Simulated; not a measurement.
# Calculations on TiSi₃Ni₃Sn

**1. Relaxation**

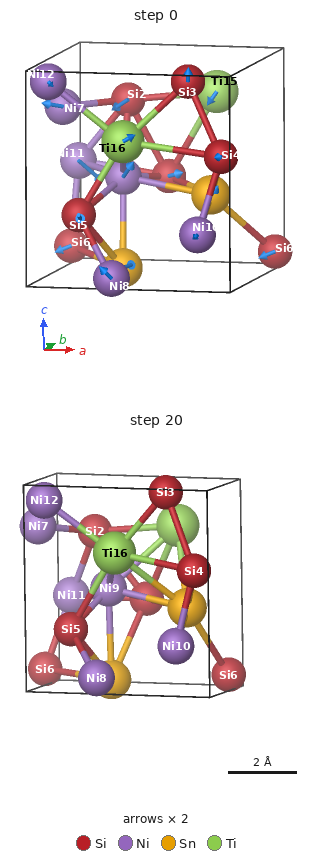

The structure of an amorphous cell of composition TiSi3Ni3Sn (coarse preliminary run) before (top) and after (bottom) a relaxation, at one scale. The blue arrows give the displacements (the part carried along by the change of the cell is left out), 2 times their true length.

The picture is a ball-and-stick view of the cell of the calculation, seen slightly off an axis.

Case: the quenched liquid.

Computed with DFT PBE, scalar-relativistic, plane waves, PAW. (plane-wave cutoff 420 eV; k-point mesh 2 × 2 × 2; occupations gaussian; smearing width 0.1 eV; mesh shifted by (0.5, 0.5, 0.5); no spin polarisation; cell and atoms relaxed; force threshold 0.04 eV/Å; at most 70 steps)

**Describe what moved and what it gained.**

The energy falls by 2.667 eV per cell of the calculation in 15 accepted moves (20 points after the start). The largest force component left free by the constraints goes from 1 to 0.028 eV/Å. Pressure: −8.14 GPa at the start and 0.06 GPa at the end. The line search rejected the trial steps at points 11, 13, 15 of the run, counted from 0. The SCF was repeated twice at an unchanged geometry on a basis and grid sized afresh for the cell, which shifted the energy by 12.1 meV per cell of the calculation at most. The atom that moves furthest relative to the cell is a Ni atom (0.58 Å along [1 1 −1]). By element the largest moves are Ni 0.58 Å, Sn 0.37 Å, Si 0.36 Å, Ti 0.26 Å. The volume changes by −10.3 %, with a 6.248 → 5.862 Å (−6.2 %), b 6.323 → 6.497 Å (+2.7 %), c 6.435 → 6.276 Å (−2.5 %), α 90.7° → 100.7°, β 89.4° → 87.1°, γ 91.2° → 103.9°. Among the contacts that change: Ni–Ti 3.762 → 2.796 Å, Si–Si 2.434 → 3.260 Å, Si–Si 3.494 → 2.683 Å, Si–Sn 3.616 → 2.930 Å. New near contacts form: Ni–Ti (3.76 → 2.80 Å). Among the angles between lasting bonds that change: Si–Ni–Sn 156.0° → 124.1°, Ni–Sn–Ni 55.6° → 85.2°, Si–Sn–Ni 103.8° → 130.4°. The run took 4.6 min on 2 threads of Arm Neoverse V1 (shared host), peak memory 0.71 GiB.

Limits of the set-up: the periodic images lie only 6.2 Å apart, so the values are limited by the cell's size.

**2. Dynamics**

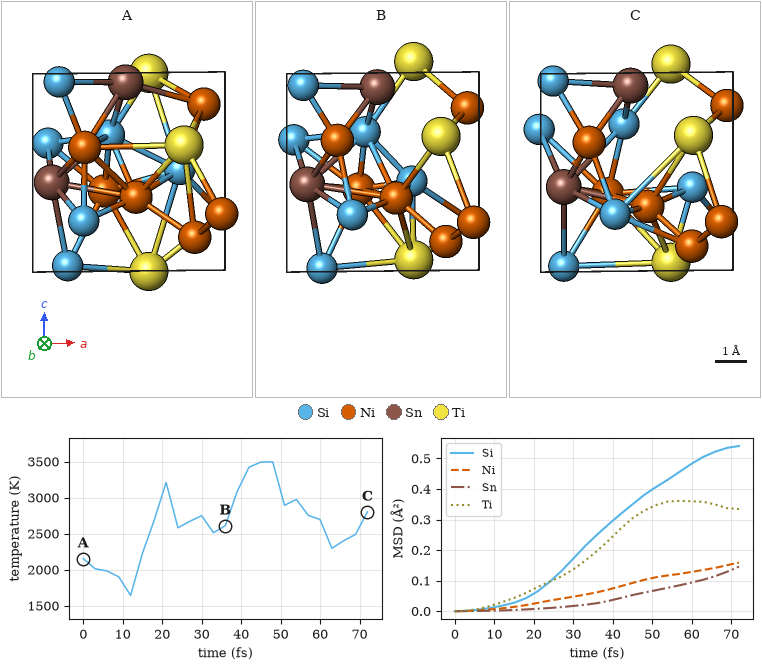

Molecular dynamics of an amorphous cell of composition TiSi3Ni3Sn (16 atoms in the cell), 72 fs long. Frames (A at 0 fs, B at 36 fs, C at 72 fs) and the history of the run. A ball-and-stick model of the simulation cell, seen along the b axis. Bonds to atoms that aren't drawn are left out.

Method: DFT PBE, scalar-relativistic, plane waves, PAW. Settings: plane-wave cutoff 320 eV; k-point mesh 1 × 1 × 1; Fermi-Dirac smearing 0.198 eV; set temperature 2300 K; time step 3 fs.

> What do the frames and curves show?

The mean temperature in the second half is 2879 K (standard deviation 387 K). The potential energy in the second half lies on average 78.1 meV per atom below the first frame. The mean pressure there is 6.4 GPa. Root-mean-square distances from the starting positions over the second half, with the common drift of all atoms taken out: Si 0.65 Å, Ti 0.56 Å, Ni 0.34 Å, Sn 0.28 Å. The run lasts only 72 fs, too short to tell vibration from diffusion.

Limits of the set-up: the cutoff lies below the recommended one; the periodic images lie only 6.2 Å apart, so the values are limited by the cell's size.

The run took 40 s on 2 threads of Arm Neoverse V1 (shared host), peak memory 0.45 GiB.

**3. Dynamics**

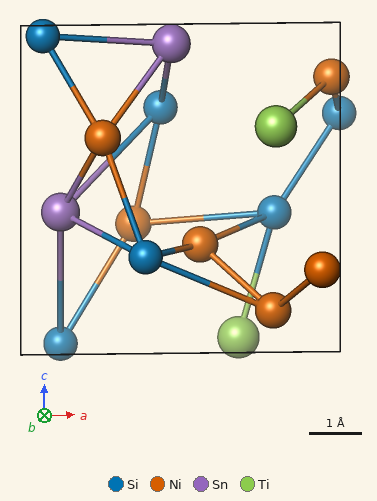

Starting frame of a dynamics run of an amorphous cell of composition TiSi₃Ni₃Sn (16 atoms in the cell). A ball-and-stick model of the simulation cell, seen along the b axis. Bonds to atoms that aren't drawn are left out.

Theory: DFT PBE, scalar-relativistic, plane waves, PAW.

Input
```yaml
crystal:
  lattice:
    - [6.247967, -0.065545, 0.034649]
    - [-0.065545, 6.322786, -0.037293]
    - [0.034649, -0.037293, 6.435201]
  atoms:
    - { symbol: Si, position: [0.7899189508, 0.8090798453, 0.4209156703] }
    - { symbol: Si, position: [0.4338481376, 0.7950077401, 0.7437580698] }
    - { symbol: Si, position: [0.0655944561, 0.2634859476, 0.9639718297] }
    - { symbol: Si, position: [0.9929622342, 0.9371414425, 0.7207016082] }
    - { symbol: Si, position: [0.3874221115, 0.2334459558, 0.2888479596] }
    - { symbol: Si, position: [0.1210843351, 0.8631980952, 0.0292584935] }
    - { symbol: Ni, position: [0.9689495716, 0.5933300123, 0.8312304755] }
    - { symbol: Ni, position: [0.7863570883, 0.3531889762, 0.123400432] }
    - { symbol: Ni, position: [0.557819871, 0.5111328645, 0.326111219] }
    - { symbol: Ni, position: [0.9407095542, 0.0653660844, 0.2451255] }
    - { symbol: Ni, position: [0.3492212185, 0.904612831, 0.3914195288] }
    - { symbol: Ni, position: [0.2530769716, 0.2504018562, 0.6525078399] }
    - { symbol: Sn, position: [0.1210181294, 0.5143502677, 0.4286819372] }
    - { symbol: Sn, position: [0.4674640882, 0.420909877, 0.9367848911] }
    - { symbol: Ti, position: [0.6778379808, 0.8660951327, 0.0428943243] }
    - { symbol: Ti, position: [0.7953308721, 0.2665522985, 0.6821010136] }
  symmetry: { detect: false }
basis:
  ecutwfc: 420
  xc_grid: 1
kpoints:
  mp_grid: { grid: [1, 1, 1], shift: [0.25, 0.25, 0.25] }
hamiltonian:
  xc: pbe
scf:
  occupations: { method: fermi_dirac, width: 0.1982 }
  lower_state_search: "off"
  convergence: { dr2_threshold: 1.0e-05 }
output:
  forces: true
  stress: true
md:
  timestep: 3.0
  n_steps: 175
  ensemble: nvt_langevin
  friction: 0.03
  temperature: 2300.0
  initial_velocities: maxwell_boltzmann
  seed: 28790
```

Run as
```bash
dft run input.yaml --threads 2 --pin off --max-ram 5120MiB --backend cpu --events-out ev --progress --plain --runs-dir out
```

### Predict how the run goes.

The mean temperature in the second half is 2457 K (standard deviation 482 K). The potential energy in the second half lies on average 121 meV per atom below the first frame. The mean pressure there is 3.7 GPa. In the second half of the run the atoms are, in the root-mean-square, this far from where they began (common drift taken out): Ti 0.78 Å, Ni 0.76 Å, Si 0.72 Å, Sn 0.49 Å. Against the typical shortest distance between atoms in the first frame, about 2.2 Å these are large excursions, but over 525 fs one can't yet tell strong vibration from the start of diffusion. Bond changes: one Si–Si contact opens and closes in turn; 2 Si–Si bonds break between 243 fs and 270 fs; 2 Si–Si bonds form between 369 fs and 396 fs.

Along the run (each row but the first and the last is the mean over the interval that it begins):

```json
{"time (fs)": "0.0", "potential energy (meV/atom)": "0.0", "T (K)": "2156", "p (GPa)": "4.7"}
{"time (fs)": "63.0", "potential energy (meV/atom)": "-180.3", "T (K)": "2413", "p (GPa)": "1.0"}
{"time (fs)": "126.0", "potential energy (meV/atom)": "-159.9", "T (K)": "2376", "p (GPa)": "1.5"}
{"time (fs)": "189.0", "potential energy (meV/atom)": "-182.8", "T (K)": "2237", "p (GPa)": "0.6"}
{"time (fs)": "252.0", "potential energy (meV/atom)": "-103.0", "T (K)": "2402", "p (GPa)": "4.8"}
{"time (fs)": "315.0", "potential energy (meV/atom)": "-148.5", "T (K)": "2187", "p (GPa)": "0.6"}
{"time (fs)": "378.0", "potential energy (meV/atom)": "-95.3", "T (K)": "2210", "p (GPa)": "4.5"}
{"time (fs)": "441.0", "potential energy (meV/atom)": "-158.9", "T (K)": "2915", "p (GPa)": "3.2"}
{"time (fs)": "504.0", "potential energy (meV/atom)": "-83.4", "T (K)": "2406", "p (GPa)": "6.4"}
```

The paths of the atoms:

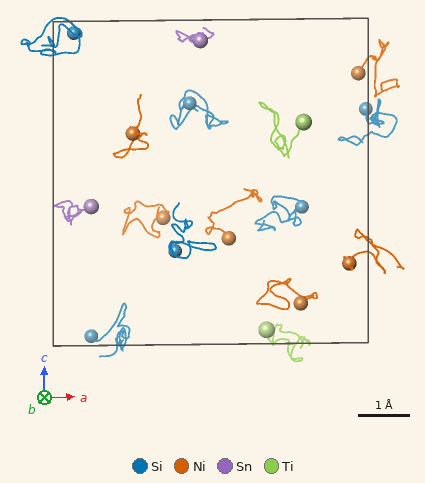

Limits of the set-up: the periodic images lie only 6.2 Å apart, so the values are limited by the cell's size.
